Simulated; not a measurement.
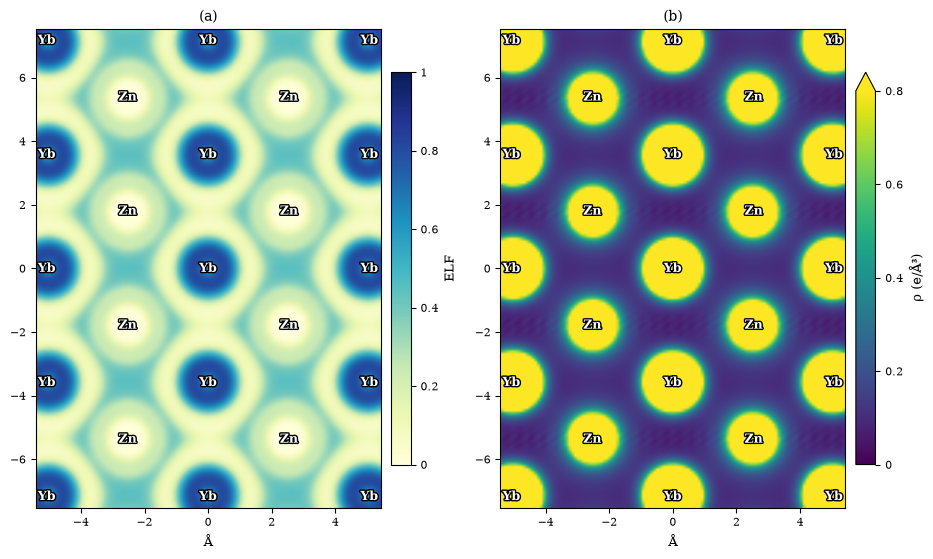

The picture shows: YbZn. (a) ELF; (b) valence electron density on the (11̄0) plane of the calculation cell.

Space group Pm-3m; a generated structure, not necessarily the stable one; built by placing these elements on a known structure type; computed without spin polarisation; no Hubbard U on the f states and no spin–orbit coupling.

Method: DFT PBE, scalar-relativistic, plane waves, PAW.

In a PAW calculation such maps are meaningful between the atoms, not at the nuclei.

The calculation's input:

```
crystal:
  lattice:
    - [0.0, -7.1719857531, -7.1719857531]
    - [7.1719857531, 0.0, -7.1719857531]
    - [7.1719857531, -7.1719857531, 0.0]
  atoms:
    - { symbol: Yb, position: [0.0, 0.5, 0.0] }
    - { symbol: Yb, position: [0.5, 0.5, 0.0] }
    - { symbol: Yb, position: [0.25, 0.75, 0.25] }
    - { symbol: Yb, position: [0.0, 0.5, 0.5] }
    - { symbol: Yb, position: [0.0, 0.0, 0.0] }
    - { symbol: Yb, position: [0.75, 0.75, 0.25] }
    - { symbol: Yb, position: [0.5, 0.5, 0.5] }
    - { symbol: Yb, position: [0.5, 0.0, 0.0] }
    - { symbol: Yb, position: [0.25, 0.75, 0.75] }
    - { symbol: Yb, position: [0.25, 0.25, 0.25] }
    - { symbol: Yb, position: [0.0, 0.0, 0.5] }
    - { symbol: Yb, position: [0.75, 0.75, 0.75] }
    - { symbol: Yb, position: [0.75, 0.25, 0.25] }
    - { symbol: Yb, position: [0.5, 0.0, 0.5] }
    - { symbol: Yb, position: [0.25, 0.25, 0.75] }
    - { symbol: Yb, position: [0.75, 0.25, 0.75] }
    - { symbol: Zn, position: [0.125, 0.125, 0.125] }
    - { symbol: Zn, position: [0.625, 0.125, 0.125] }
    - { symbol: Zn, position: [0.375, 0.375, 0.375] }
    - { symbol: Zn, position: [0.125, 0.125, 0.625] }
    - { symbol: Zn, position: [0.125, 0.625, 0.125] }
    - { symbol: Zn, position: [0.875, 0.375, 0.375] }
    - { symbol: Zn, position: [0.625, 0.125, 0.625] }
    - { symbol: Zn, position: [0.625, 0.625, 0.125] }
    - { symbol: Zn, position: [0.375, 0.375, 0.875] }
    - { symbol: Zn, position: [0.375, 0.875, 0.375] }
    - { symbol: Zn, position: [0.125, 0.625, 0.625] }
    - { symbol: Zn, position: [0.875, 0.375, 0.875] }
    - { symbol: Zn, position: [0.875, 0.875, 0.375] }
    - { symbol: Zn, position: [0.625, 0.625, 0.625] }
    - { symbol: Zn, position: [0.375, 0.875, 0.875] }
    - { symbol: Zn, position: [0.875, 0.875, 0.875] }
basis:
  ecutwfc: 420
  xc_grid: 2
kpoints:
  mp_grid: { grid: [3, 3, 3], shift: [0.0, 0.0, 0.0] }
hamiltonian:
  xc: pbe
scf:
  occupations: { method: gaussian, width: 0.05 }
output:
  forces: true
  stress: true
  eigenvalues: true
  write_density: true
  write_potential: true
  elf: true
  volumetric_format: npy
```

Command:

```sh
dft run input.yaml --threads 8 --pin off --max-ram 14336MiB --backend cpu --events-out ev --progress --plain --runs-dir out
```

> What does the map show?

Atoms in the plane: Yb and Zn. Yb–Zn (3.11 Å): ρ is about 0.14 e/Å³ halfway; the ELF is about 0.20 at the midpoint: no localised pair shows between them. Between the atoms the lowest density in this plane is 0.05 e/Å³. The features right at Yb lie inside the PAW spheres, where the map follows smoothed inner orbitals and isn't to be read closely.

> Does the calculation give a band gap?

It is metallic or semimetallic at this level of theory: no gap opens.

Run time: the PBE single point behind this (32 atoms in its input) took 27 s (wall time) on 8 threads of Arm Neoverse V1, with a peak memory of 4.5 GiB. The host was shared with other jobs. The program was a development build.
